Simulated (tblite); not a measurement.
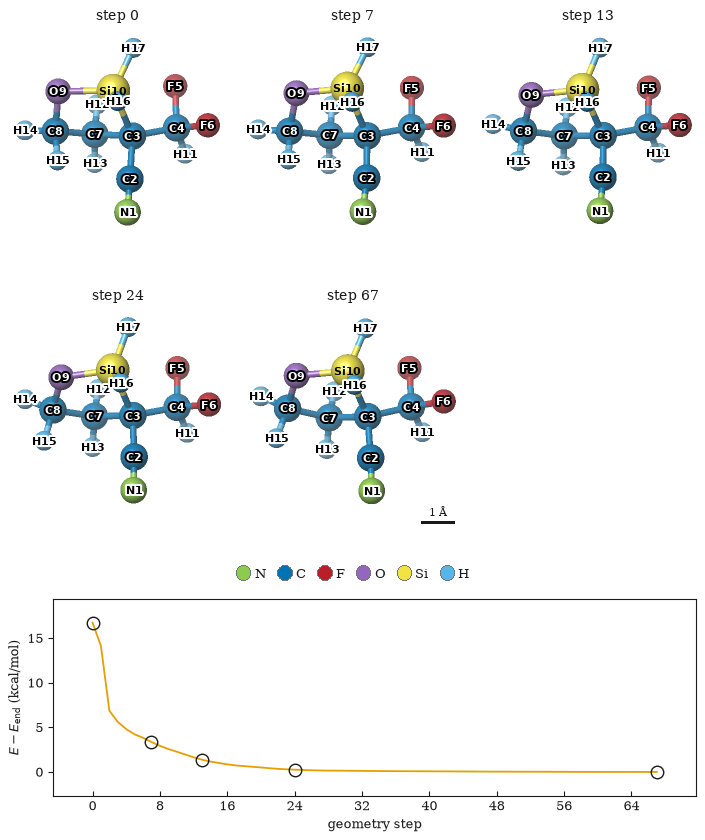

Frames of a relaxation of C5H7F2NOSi, marked on the history of the run. The picture is a ball-and-stick view, seen at a tilt.

Level of theory: GFN2-xTB geometry optimisation, gas phase in tblite 0.8.0. 

> What happens along the run?

The atom that moves furthest after the best rigid fit is H15 (0.56 Å). By element the largest moves are H 0.56 Å, N 0.30 Å, O 0.25 Å, C 0.18 Å, F 0.17 Å, Si 0.14 Å. Among the contacts that change: O9–Si10 1.749 → 1.629 Å, C3–Si10 1.871 → 1.948 Å, C4–F5 1.405 → 1.357 Å, C2–C3 1.471 → 1.432 Å. Bond angles that change, for instance: C8–O9–Si10 102.3° → 116.2°, C3–C7–C8 100.5° → 106.4°, H16–Si10–H17 112.1° → 117.5°. Among other motions, torsion angles change about C7–C8 by about 25°, C8–O9 by about 20°. The energy falls by 16.7 kcal/mol in 67 geometry steps. Cost: 0.47 s on 1 thread of Intel(R) Xeon(R) 6975P-C, with other jobs on the host. From step 0 to 7: H15 moves most (0.14 Å), energy −13.4 kcal/mol. From step 7 to 13: H15 moves most (0.18 Å), energy −1.98 kcal/mol. From step 13 to 24: H14 moves most (0.19 Å), energy −1.12 kcal/mol. From step 24 to 67: H15 moves most (0.11 Å), energy −0.26 kcal/mol.

```
step  E − E(0), kcal/mol
   0                0.00
   1               -2.62
   2               -9.87
   3              -11.13
   4              -11.93
   5              -12.52
   6              -12.91
   7              -13.38
   8              -13.80
   9              -14.17
  10              -14.46
  13              -15.36
  16              -15.88
  19              -16.15
  22              -16.39
  25              -16.51
  28              -16.58
  31              -16.60
  34              -16.63
  37              -16.65
  40              -16.66
  43              -16.67
  46              -16.69
  49              -16.70
  52              -16.71
  55              -16.72
  58              -16.73
  61              -16.73
  64              -16.73
  67              -16.73
```
